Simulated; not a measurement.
# Single-point calculation, with input and output: SnN2H4Cl2 (charge −1)

System: SnN2H4Cl2, charge −1, multiplicity 3.
Method: UKS r2SCAN0-d4/STO-3G.

The geometry comes from this level: PBE0-D4/def2-TZVP.

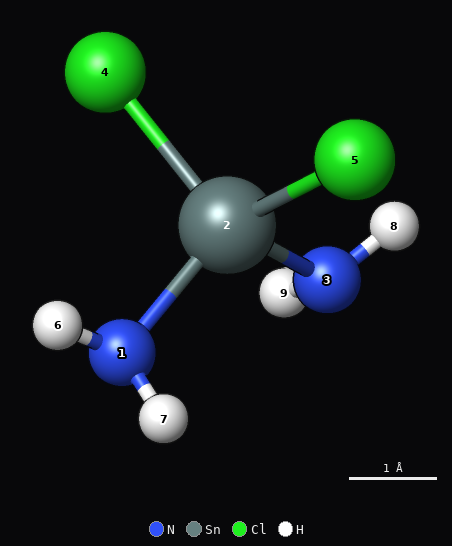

*The structure (ball-and-stick view, seen at a tilt; atoms are numbered from 1 in the order of the input). Sticks mark near contacts.*

Bond lengths as drawn: Cl–Sn 2.32 Å, H–N 1.01 Å and N–Sn 2.00 Å.

Input:
```yaml
crystal:
  periodic: [false, false, false]
  atoms:
    - {symbol: N, position_ang: [-1.611166, 0.628372, -0.320923]}
    - {symbol: Sn, position_ang: [0.305516, 0.073636, -0.346109]}
    - {symbol: N, position_ang: [0.736959, -0.876933, 1.354591]}
    - {symbol: Cl, position_ang: [0.532528, -1.173999, -2.290541]}
    - {symbol: Cl, position_ang: [1.858342, 1.794989, -0.469085]}
    - {symbol: H, position_ang: [-1.945863, 0.926276, -1.228593]}
    - {symbol: H, position_ang: [-1.809863, 1.357918, 0.352630]}
    - {symbol: H, position_ang: [1.732268, -0.994421, 1.496586]}
    - {symbol: H, position_ang: [0.289778, -1.781939, 1.434343]}
basis:
  gaussian: {orbitals: STO-3G, point_charges: [{charge: -1.00, position_ang: [4.928, 0.417, 0.589]}]}
total_charge: -1
magnetization: {spin_polarized: true, initial_magnetization: 2}
hamiltonian: {xc: {name: r2SCAN0}, dispersion: d4}
scf: {lower_state_search: light}
```

Command:
```bash
dft run in.yaml --threads 4 --pin off --events-out ev --progress --plain --max-ram 10444MiB
```

The program's output:
```
Error: a molecule whose nuclei and cores have a total charge of 102 cannot have a net charge of -1 together with 2 unpaired electrons
```

Outcome:

```json
{"quantity": "outcome", "value": "refused by the program"}
{"quantity": "hardware", "value": "4 threads of AMD EPYC, 180 GiB of memory available, shared host"}
```

Diagnosis:

The input was spoiled on purpose: the charge and multiplicity don't fit the number of electrons. The program refused the input: “a molecule whose nuclei and cores have a total charge of 102 cannot have a net charge of -1 together with 2 unpaired electrons”

Run time: the run behind this (9 atoms in its input) lasted 0.05 s of wall time on 4 threads of AMD EPYC. The machine was shared, and the program was a development build.
